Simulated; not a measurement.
**Atomic calculation for Lr⁺**

System: the lawrencium ion Lr⁺ in the configuration [Xe] 4f14 5d10 5f14 6s2 6p4 6f2 7s2 (high spin).
Method: scalar-relativistic Kohn-Sham, r2SCAN, spin-polarised, spherical densities, finite nucleus (the in-house radial solver).

## Input file
```
Z 103
configuration [Hg] 5f14 6p4 7s2 6f2
relativity scalar-relativistic
functional r2scan,r2scan
spin polarised
nucleus finite rms 5.9465 fm
c 137.035999084
```

Energies in input and log are in hartree, lengths in bohr (the nuclear radius in fm).

## Log
```
1s      1   1.0000       -5657.00670353
2s      1   1.0000       -1109.15853963
2p      1   3.0000        -878.59381208
3s      1   1.0000        -291.09775812
3p      1   3.0000        -228.51253795
3d      1   5.0000        -183.39852033
4s      1   1.0000         -79.85844097
4p      1   3.0000         -59.47201337
4d      1   5.0000         -42.19053179
4f      1   7.0000         -25.08136718
5s      1   1.0000         -19.44335364
5p      1   3.0000         -12.89536010
5d      1   5.0000          -6.88580925
5f      1   7.0000          -1.39659101
6s      1   1.0000          -3.61406745
6p      1   3.0000          -2.03306562
7s      1   1.0000          -0.72245989
6f      1   2.0000          -0.11681497
1s      2   1.0000       -5657.00001548
2s      2   1.0000       -1109.15695818
2p      2   3.0000        -878.59008294
3s      2   1.0000        -291.09637965
3p      2   3.0000        -228.51090289
3d      2   5.0000        -183.39635322
4s      2   1.0000         -79.85365294
4p      2   3.0000         -59.46740596
4d      2   5.0000         -42.18534745
4f      2   7.0000         -25.07647431
5s      2   1.0000         -19.42948154
5p      2   3.0000         -12.88611881
5d      2   5.0000          -6.87473455
5f      2   7.0000          -1.36224545
6s      2   1.0000          -3.52503504
6p      2   1.0000          -1.92982835
7s      2   1.0000          -0.71245444
6f      2   0.0000          -0.02890452
Etot -37493.204059754535
Ekin 46611.59383199761
Encl -97148.44045802059
Eh 13624.614572304718
Exc -580.9720060362713
err 2.4508050130415095e-06
it 12
```

## Orbitals

```
orbital  occupation  energy (eV)  ⟨r⟩ (bohr)  outer maximum (bohr)
  1s up           1    −153935.0     0.01142               0.00649
1s down           1    −153934.8     0.01142               0.00649
  2s up           1     −30181.7     0.04789                0.0401
2s down           1     −30181.7     0.04789                0.0401
  2p up           3     −23907.8     0.04633                0.0357
2p down           3     −23907.7     0.04633                0.0357
  3s up           1      −7921.2      0.1240                 0.115
3s down           1      −7921.1      0.1240                 0.115
  3p up           3      −6218.1      0.1311                 0.120
3p down           3      −6218.1      0.1311                 0.120
  3d up           5      −4990.5      0.1202                0.0993
3d down           5      −4990.5      0.1202                0.0993
  4s up           1      −2173.1      0.2657                 0.254
4s down           1      −2172.9      0.2657                 0.254
  4p up           3      −1618.3      0.2913                 0.277
4p down           3      −1618.2      0.2913                 0.277
  4d up           5      −1148.1      0.3010                 0.280
4d down           5      −1147.9      0.3010                 0.280
  4f up           7     −682.499      0.2898                 0.239
4f down           7     −682.366      0.2898                 0.239
  5s up           1     −529.081      0.5373                 0.516
5s down           1     −528.703      0.5375                 0.516
  5p up           3     −350.901      0.6117                 0.579
5p down           3     −350.649      0.6117                 0.580
  5d up           5     −187.372      0.7031                 0.643
5d down           5     −187.071      0.7019                 0.643
  6s up           1      −98.344       1.164                  1.07
6s down           1      −95.921       1.157                  1.07
  6p up           3      −55.323       1.442                  1.30
6p down           1      −52.513       1.449                  1.29
  5f up           7      −38.003      0.9624                 0.761
5f down           7      −37.069      0.9521                 0.759
  7s up           1      −19.659       2.760                  2.51
7s down           1      −19.387       2.766                  2.53
  6f up           2       −3.179       6.038                  5.09
```

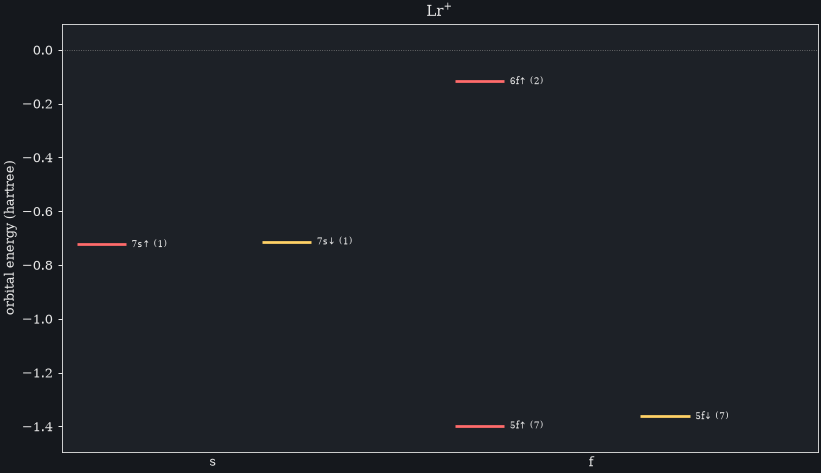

Figure 1. The outer levels are drawn by angular momentum (occupations in brackets, up spins at the left of each column and down spins at the right). The highest occupied level is 6f up at −0.117 hartree. From the top down the occupied levels run 6f up (−0.117 hartree), 7s down (−0.712 hartree), 7s up (−0.722 hartree), 5f down (−1.36 hartree), 5f up (−1.40 hartree). The largest exchange splitting (down less up) among the shells drawn in both spins is that of 5f, 0.0343 hartree. The open 6p shell lies under a filled one.

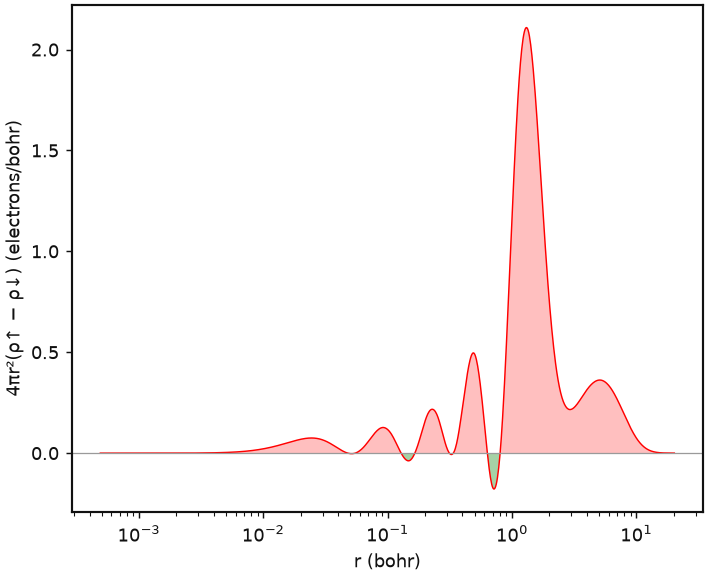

Figure 2. The radial spin density. The curve integrates to 4 unpaired electrons, held by 6p (+2) and 6f (+2). Its largest value, 2.11 electrons/bohr, lies near r = 1.3 bohr. Regions of the opposite sign hold 0.021 electrons in all, from the polarisation of filled shells.

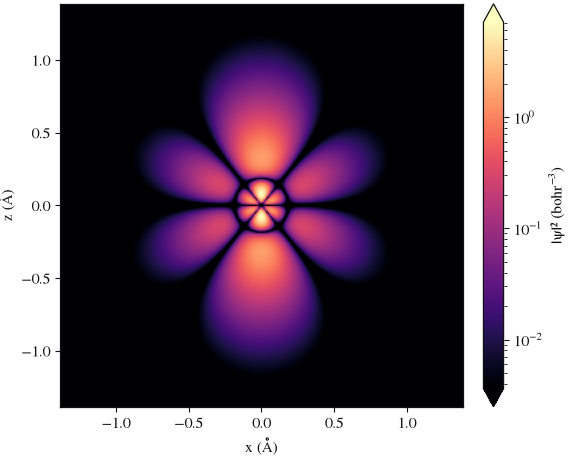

Figure 3. The 5f(z³) orbital of down spin. In the xz plane through the nucleus, the colour gives |ψ|² on a logarithmic scale. (1 bohr = 0.529 Å.) The radial function comes from the spherical calculation and is multiplied by a real spherical harmonic; the overall sign is chosen so that the largest lobe of P(r) is positive; at the scalar-relativistic level it is the large component. It has the nodal plane xy and two cones about z and 1 radial node, at r = 0.350 bohr. The outermost maximum of P² lies at 0.759 bohr, ⟨r⟩ = 0.952 bohr, 90 % of the charge lies within 1.49 bohr, and the eigenvalue is −37.1 eV, with 7 electrons in the shell for this spin.

## Key numbers

- outcome: converged
- total energy: −37493.2041 hartree
- kinetic energy: 46611.5938 hartree
- electron–nucleus energy: −97148.4405 hartree
- Hartree energy: 13624.6146 hartree
- exchange–correlation energy: −580.972006 hartree
- radius at density 0.001 e/bohr³: 5.49 bohr
- SCF iterations: 12
- hardware: 1 CPU thread, shared host

Run time: the run behind this took 0.36 s of wall time on one thread (processor not recorded).
